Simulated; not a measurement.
Input

```
crystal:
  lattice:
    - [-3.5815859954, 3.5815859954, 5.0670395867]
    - [3.5815859954, -3.5815859954, 5.0670395867]
    - [3.5815859954, 3.5815859954, -5.0670395867]
  atoms:
    - { symbol: Cs, position: [0.75, 0.25, 0.5] }
    - { symbol: Cs, position: [0.25, 0.75, 0.5] }
    - { symbol: P, position: [0.0, 0.0, 0.0] }
    - { symbol: P, position: [0.5, 0.5, 0.0] }
    - { symbol: Se, position: [0.7499984895, 0.2499984895, -3.0209e-06] }
    - { symbol: Se, position: [0.2499984895, 0.2500015105, 0.5] }
    - { symbol: Se, position: [0.7500015105, 0.7499984895, 0.5] }
    - { symbol: Se, position: [0.2500015105, 0.7500015105, 1.0000030209] }
    - { symbol: Se, position: [0.75, 0.75, 0.0] }
    - { symbol: Se, position: [0.25, 0.25, 0.0] }
kpoints:
  mp_grid: { grid: [6, 6, 6] }
  band_path:
    path: [[0.0, 0.0, 0.0], [0.0, 0.0, 0.5], [-0.5, 0.5, 0.5], [0.5, 0.5, 0.0]]
    npoints: 1
hamiltonian:
  xc: r2scan
  dispersion: rvv10
scf:
  occupations: { method: fermi_dirac, width: 0.03 }
  n_extra_bands: 6
output:
  forces: true
  stress: true
  eigenvalues: true
  write_density: true
  write_potential: true
  elf: true
  volumetric_format: npy
```

Command:

```sh
dft run input.yaml --threads 4 --pin off --max-ram 4608MiB --backend cpu --events-out ev --progress --plain --runs-dir out
```

Space group Pm-3m (the run itself found P4/mmm); a cell that goes back to a database of computed crystals (as listed there, or changed since), not necessarily the ambient phase; started from the SrTiO3-140 prototype, which need not be the ambient phase.

Method: DFT, r2SCAN+rVV10, plane waves, PAW.

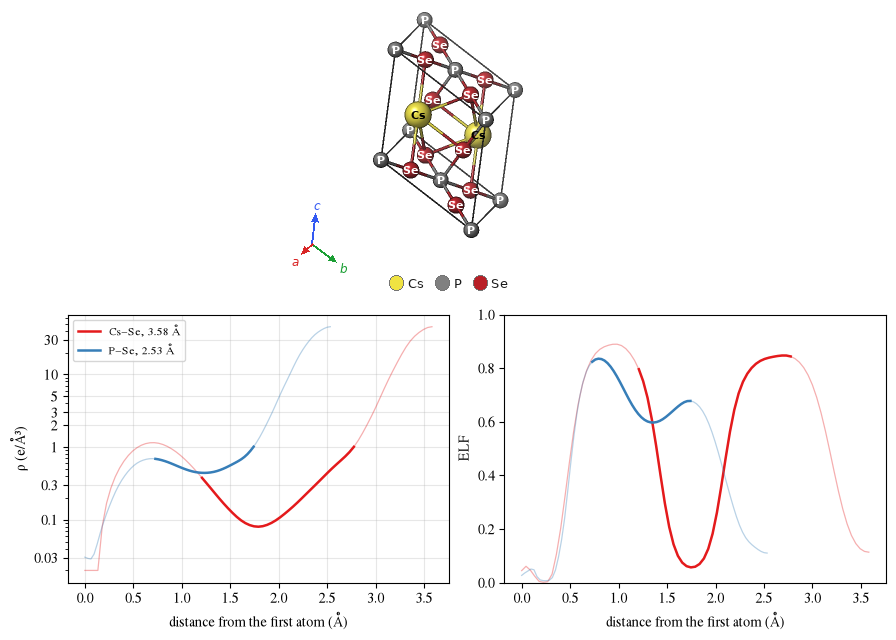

CsPSe₃. Valence electron density and electron localisation function along straight lines between neighbouring atoms. Thin, pale parts lie inside the atomic spheres. The structure is drawn too.

The density is the valence pseudo-density of a PAW calculation; it isn't the true density close to the nuclei.

Question: Compare the contacts.

Answer: Cs–Se (3.58 Å): ρ is about 0.08 e/Å³ halfway; the ELF is about 0.05 at the midpoint: an ionic contact with no shared pair.
P–Se (2.53 Å): ρ is about 0.44 e/Å³ halfway; the ELF peaks at about 0.85 in the valence shell of P, 0.8 Å from its nucleus, and drops to about 0.60 between the two atoms.

The r2SCAN+rVV10 single point behind this (10 atoms in its input) needed 39 s on 4 threads of Arm Neoverse V1, with a peak memory of 2 GiB. The host was shared with other jobs. The program was a development build.
